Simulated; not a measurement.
Run report: NiO$_{2}$, single-point calculation

System: NiO$_{2}$ (slab, 3 atoms in the cell).
Method: DFT, PBE, plane waves, PAW, no spin polarisation.

The geometry comes from this level: r2SCAN. It belongs to a series of runs on one base structure; here: scf.occupations = cold 0.05. Figures and captions count atoms from 1; the log counts them from 0 in places.

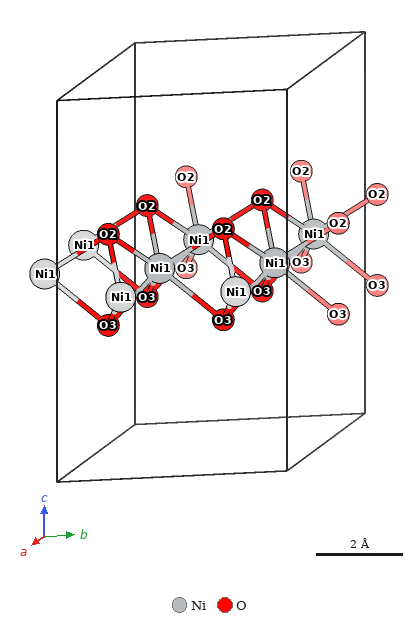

Figure 1. The structure as given in the input (ball-and-stick view of the 2 × 2 repeat of the cell, with the vacuum cut short, seen slightly off an axis; neighbours outside the cell are drawn fainter; atoms are numbered from 1 in the order of the input). An atom can appear more than once, as a periodic image. Near neighbours in the periodic cell (some may lie outside the picture): Ni has 6 O at 1.92 Å; O has 3 Ni at 1.92 Å.

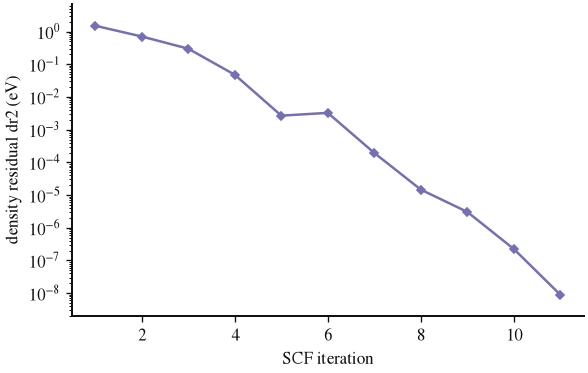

Figure 2. Convergence of the self-consistent field: density residual dr2 against the SCF iteration. The residual falls almost steadily, with no more than small rises.

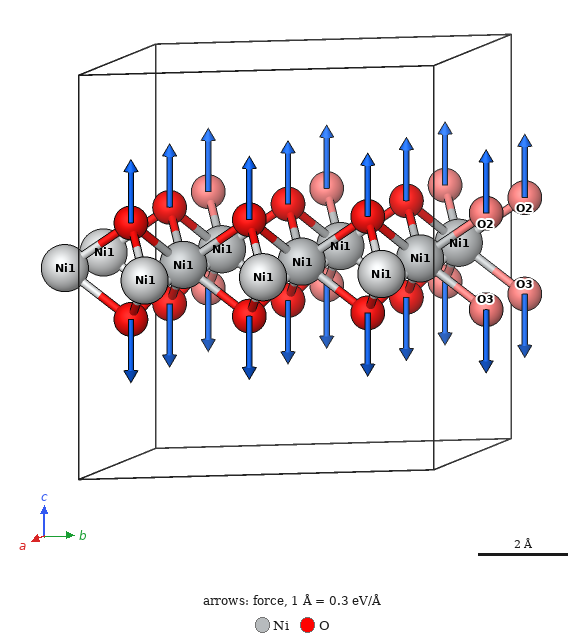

Figure 3. Forces on the atoms as blue arrows (ball-and-stick view of the 2 × 3 repeat of the cell, with the vacuum cut short, seen slightly off an axis; neighbours outside the cell are drawn fainter; atoms are numbered from 1 in the order of the input). The largest act on O2, O3 (0.44 eV/Å). The geometry is not a stationary point of this energy.

These pictures come from the run below.

## Input file
```yaml
crystal:
  lattice:
    - [2.7204528484, 0.0, 0.0]
    - [-1.3602264242, 2.3559812765, 0.0]
    - [0.0, 0.0, 28.4764392832]
  atoms:
    - { symbol: Ni, position: [0.3333333333, 0.6666666667, 0.3160507503] }
    - { symbol: O, position: [0.6666666667, 0.3333333333, 0.3545463367] }
    - { symbol: O, position: [0.6666666667, 0.3333333333, 0.2775551638] }
  periodic: [true, true, false]
kpoints:
  mp_grid: { grid: [9, 9, 1] }
hamiltonian:
  xc: pbe
scf:
  occupations: { method: cold, width: 0.05 }
  n_extra_bands: 4
output:
  forces: true
  stress: true
  eigenvalues: true
```

Run as:
```bash
dft run input.yaml --threads 4 --pin off --max-ram 4608MiB --backend cpu --events-out ev --progress --plain --runs-dir out
```

## Log
```
scf.n_extra_bands = 4 over 15 filled bands (N_el = 30.0): the run solves 19 bands
Engine: dft, aarch64-unknown-linux-gnu
Pseudopotentials: kind: paw
Pseudopotential: Ni, paw, valence charge 18, recommended cutoff 420 eV (normal), Ni.paw
Pseudopotential: O, paw, valence charge 6, recommended cutoff 420 eV (normal), O.paw
Functional definition: PBE
  parameter kappa = 0.804
  parameter beta = 0.06672455060314922
  exchange = pbe_x(kappa = kappa, mu = beta*pi^2/3)
  correlation = pbe_c(beta = beta)
Crystal: 3 atoms, lattice volume = 182.515 Å³
Basis set: ecut = 420 eV, 3605 PW (Γ), exchange–correlation on 40×40×384 points (8 copies of the dense FFT grid, shifted against one another)
Bands: 19, of which v1, the nominal top of the filled ones, is band 15 counted from 1 (14 counted from 0)
Symmetry: 12 space group operations
Space group: P-6m2 (ITA 187), of the structure as read, at distance tolerance 5.7e-5 Å
k-points: 12 of 81 (time reversal used)
Non-local potential: Ni, projectors of the file, l = 0: 3, l = 1: 2, l = 2: 3, l = 3: 1
Non-local potential: O, projectors of the file, l = 0: 2, l = 1: 2, l = 2: 1
PAW form: soft (Blöchl's): semilocal exchange-correlation on the pseudo side does not see the compensation charge
PAW one-centre angular grid: Ni, 590 points (default); XC on 64 Gauss nodes
PAW one-centre angular grid: O, 110 points (default); XC on 64 Gauss nodes
Initial density: superposition of atomic densities (neutral atoms: chi_scale 0, normalization atom), corrected by the library's trained network
Initial wavefunctions: pseudopotential atomic-orbital guess
Functional: x = pbe(κ = 0.804, μ = 0.2195149727645171), c = pbe(β = 0.06672455060314922)
SCF iter   1: F=—  HF=-6969.785620 eV  |F-HF|=—  |Δ(HF+E_count)|=         —  Δρ=3.36e-2  dr2=1.51e0  ethr=1.77e-3  ⟨swp⟩=10.7  Hψ=1707  notcnv=0
preconditioner: auto → LDOS  [metal: Δε(μ)=0.094 eV  Ē_g=11.375 eV  σ=0.050 eV  W_gap=0.44  n_scr=18 (ndim 8)  ℏωp=12.9 eV  f_vac=0.826  D(μ)=9.55/eV (n_scr^D=104)  β→1.0]
SCF iter   2: F=—  HF=-6969.684126 eV  |F-HF|=—  |Δ(HF+E_count)|=   1.01e-1  S|Δr|=    0.00e0  Δρ=2.16e-2  dr2=7.08e-1  ethr=1.77e-3  ⟨swp⟩=3.0  Hψ=392  notcnv=0  defer=3
SCF iter   3: F=—  HF=-6969.667416 eV  |F-HF|=—  |Δ(HF+E_count)|=   1.67e-2  S|Δr|=    0.00e0  Δρ=1.57e-2  dr2=3.00e-1  ethr=1.77e-3  ⟨swp⟩=2.0  Hψ=270  notcnv=0  defer=3
SCF iter   4: F=—  HF=-6969.656018 eV  |F-HF|=—  |Δ(HF+E_count)|=   1.14e-2  S|Δr|=    0.00e0  Δρ=7.17e-3  dr2=4.78e-2  ethr=1.00e-3  ⟨swp⟩=2.9  Hψ=353  notcnv=0  defer=3
SCF iter   5: F=—  HF=-6969.657708 eV  |F-HF|=—  |Δ(HF+E_count)|=   1.69e-3  S|Δr|=    0.00e0  Δρ=1.31e-3  dr2=2.69e-3  ethr=1.59e-4  ⟨swp⟩=3.3  Hψ=473  notcnv=0  defer=1
SCF iter   6: F=—  HF=-6969.659699 eV  |F-HF|=—  |Δ(HF+E_count)|=   1.99e-3  S|Δr|=    0.00e0  Δρ=1.31e-3  dr2=3.27e-3  ethr=8.98e-6  ⟨swp⟩=3.2  Hψ=521  notcnv=0  defer=1
SCF iter   7: F=—  HF=-6969.659517 eV  |F-HF|=—  |Δ(HF+E_count)|=   1.82e-4  S|Δr|=    0.00e0  Δρ=3.20e-4  dr2=1.94e-4  ethr=8.98e-6  ⟨swp⟩=2.2  Hψ=278  notcnv=0  defer=1
SCF iter   8: F=—  HF=-6969.659559 eV  |F-HF|=—  |Δ(HF+E_count)|=   4.18e-5  S|Δr|=    0.00e0  Δρ=1.15e-4  dr2=1.47e-5  ethr=6.48e-7  ⟨swp⟩=3.2  Hψ=465  notcnv=0  defer=1
SCF iter   9: F=—  HF=-6969.659566 eV  |F-HF|=—  |Δ(HF+E_count)|=   6.95e-6  S|Δr|=    0.00e0  Δρ=4.45e-5  dr2=3.05e-6  ethr=4.89e-8  ⟨swp⟩=3.2  Hψ=426  notcnv=0  defer=1
SCF iter  10: F=—  HF=-6969.659567 eV  |F-HF|=—  |Δ(HF+E_count)|=   4.98e-7  S|Δr|=    0.00e0  Δρ=1.31e-5  dr2=2.24e-7  ethr=1.02e-8  ⟨swp⟩=1.9  Hψ=307  notcnv=0  defer=1
SCF iter  11: F=-6969.659567 eV  HF=-6969.659567 eV  |F-HF|=4.54e-9  |Δ(HF+E_count)|=   1.62e-7  S|Δr|=    0.00e0  Δρ=2.81e-6  dr2=8.92e-9  ethr=3.33e-10  ⟨swp⟩=13.4  Hψ=1460  notcnv=0
SCF 1 converged in 11 iterations: F = -6969.659567 eV  dr2 = 8.92e-9
  greatest PAW one-centre occupation: 1.000 electrons in one spin orbital (limit 2), on the Ni atom at site 0 (counted from 0), in its partial waves of l = 1
SCF converged after 11 iterations
Stability not checked: this state was not tested for a lower state beside it, because cold or Methfessel-Paxton smearing, or corrected tetrahedra, fill the levels in a way that the test cannot read (fill_not_monotonic; see scf.lower_state_search)
Free energy (F): -6969.659567 eV
Harris-Foulkes:  -6969.659567 eV  (|F-HF|=4.54e-9)
Internal energy: -6969.658095 eV  (E = F + TS)
E sigma→0 (E₀):  -6969.659076 eV
Entropy (-TS):   -0.001471 eV (-0.490 meV/atom)
Fermi energy:    -7.578768 eV
--- Per-component energies (eV) ---
  E_band       = -959.166640
  E_kinetic    = 621.198477
  E_local      = -83248.150257  (includes V_loc(G=0)·N_el)
  E_nonlocal   = 727.892323
  E_hartree    = 40907.649807
  E_xc         = -229.791770
  E_vxc        = -294.235128  (∫ρ·V_xc dr)
  E_paw        = -1937.063619  (= ΣΔE_a)
  E_vpaw       = -581.185683  (= ΣTr[D̂ρ^β])
  E_aug_tail   = 0.005176  (compensation charges beyond the density's cutoff)
  E_ewald      = 36188.601768
  E_smearing   = -0.001471  (= −TS)
  E_closure    = -0.000000  (closes the sum)
  Σ components = -6969.659567   (vs F -6969.659567, Δ=0.00e0)
--- Forces (eV/Å), atoms counted from 1 ---
  atom   1  Ni    -0.00000000     0.00000000     0.00000000
  atom   2  O     -0.00000000     0.00000000     0.43805665
  atom   3  O     -0.00000000     0.00000000    -0.43805665
  max |Σ_I F_I| component: 1.16e-16 eV/Å
--- 2D stress c σ (N/m, compression-positive) ---
        3.932934       0.000000       0.000000
        0.000000       3.932934       0.000000
        0.000000       0.000000       0.000000
  P = ½ c Tr σ = 3.9329 N/m
--- Band table (eV; the first three rows and the last of 12) ---
  k-point 0: bands = ["-111.9648", "-72.7096", "-72.1201", "-72.1201", "-27.6783", "-25.7088", "-14.0435", "-12.2147", "-12.2147", "-11.2881", "-11.2881", "-9.2303", "-9.0355", "-7.3647", "-7.3647", "-7.0104", "-7.0104", "-1.8721", "-0.3614"]
  k-point 1: bands = ["-111.9641", "-72.7085", "-72.1280", "-72.1221", "-27.5411", "-25.6358", "-13.8819", "-12.4817", "-12.0948", "-11.4987", "-11.4471", "-9.1959", "-9.0963", "-7.6047", "-7.2597", "-7.2366", "-7.1707", "-1.2623", "-0.0321"]
  k-point 2: bands = ["-111.9621", "-72.7057", "-72.1480", "-72.1269", "-27.1779", "-25.4430", "-13.5838", "-12.9860", "-11.9864", "-11.8070", "-11.7642", "-9.6449", "-9.1962", "-7.6824", "-7.6743", "-7.5895", "-6.9571", "0.0939", "0.9310"]
  k-point 11: bands = ["-111.9573", "-72.6988", "-72.1704", "-72.1642", "-26.2166", "-24.9196", "-13.7872", "-13.0157", "-12.9122", "-12.4188", "-11.3101", "-10.4907", "-9.8687", "-9.6442", "-7.7475", "-6.9596", "-6.6904", "2.7986", "5.8389"]
```

## Key numbers

```csv
quantity,value
outcome,converged
electrons treated,30
free energy,−6969.6596 eV
Fermi energy,−7.579 eV
band gap,none (metallic)
largest force (length of the vector),0.438 eV/Å
hardware,"4 threads of Arm Neoverse V1, 112 GiB of memory available, shared host"
wall time,1.8 s (CPU time 6.2 s)
peak memory,0.41 GiB
```

Settings chosen away from the usual ones: scf.occupations = cold 0.05. The run has no spin polarisation, so a magnetic state may lie lower.
